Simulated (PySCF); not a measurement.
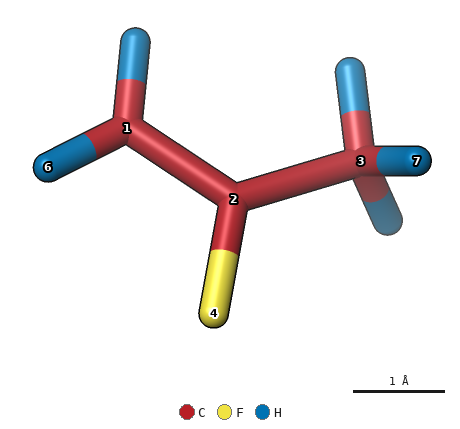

C3H5F, before the relaxation. The picture is a stick view, seen at a tilt.

The start comes from MMFF94s. Its atoms were then displaced at random by about 0.03 Å.

The calculation used PBE0-D3(BJ)/def2-SVP geometry optimisation, gas phase (PySCF 2.14.0, density-fitted response routines).

```xyz
9

C     1.2836   -0.1870    0.6579
C     0.2574    0.4049   -0.1415
C    -1.1226   -0.2059   -0.4005
F     0.6491    1.5992   -0.7576
H     1.0671   -1.0682    1.1369
H     2.1593    0.4151    0.7623
H    -1.8230    0.4789   -0.0482
H    -1.1374   -1.1272    0.1496
H    -1.2008   -0.3792   -1.3845
```

> Predict the outcome.

After 7 geometry steps the energy has fallen by 0.913 eV. The largest move after the best rigid fit is that of F4, 0.16 Å. By element the largest moves are F 0.16 Å, H 0.08 Å, C 0.08 Å. Near-neighbour distances that change, for instance: C3–H9 1.002 → 1.102 Å, C1–C2 1.429 → 1.330 Å, C1–H5 1.026 → 1.090 Å, C3–H7 1.041 → 1.102 Å. Among the angles between lasting bonds that change: C3–C2–F4 121.2° → 112.1°, H5–C1–H6 127.7° → 119.2°, C2–C1–H6 114.2° → 120.6°. The run took 13 s on 1 thread of Arm Neoverse V1 (shared host).

History of the run:

```
step  E − E(0), eV
   0        0.0000
   1       -0.8238
   2       -0.8467
   3       -0.9082
   4       -0.9094
   5       -0.9127
   6       -0.9127
   7       -0.9128
```

Final geometry:

```xyz
9

C     1.2639   -0.1345    0.6523
C     0.3009    0.3723   -0.1128
C    -1.0493   -0.1861   -0.3793
F     0.5025    1.5317   -0.7553
H     1.1081   -1.0765    1.1775
H     2.2170    0.3850    0.7618
H    -1.8264    0.5239   -0.0539
H    -1.1953   -1.1389    0.1443
H    -1.1886   -0.3462   -1.4603
```

The end point in the same view:

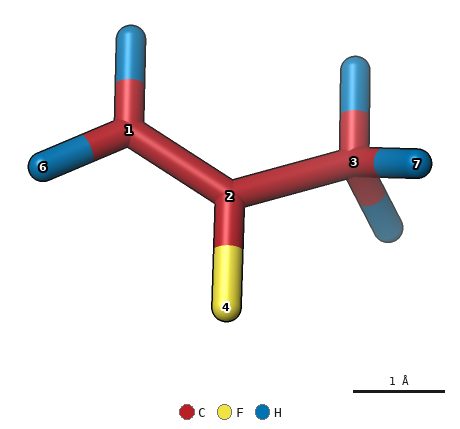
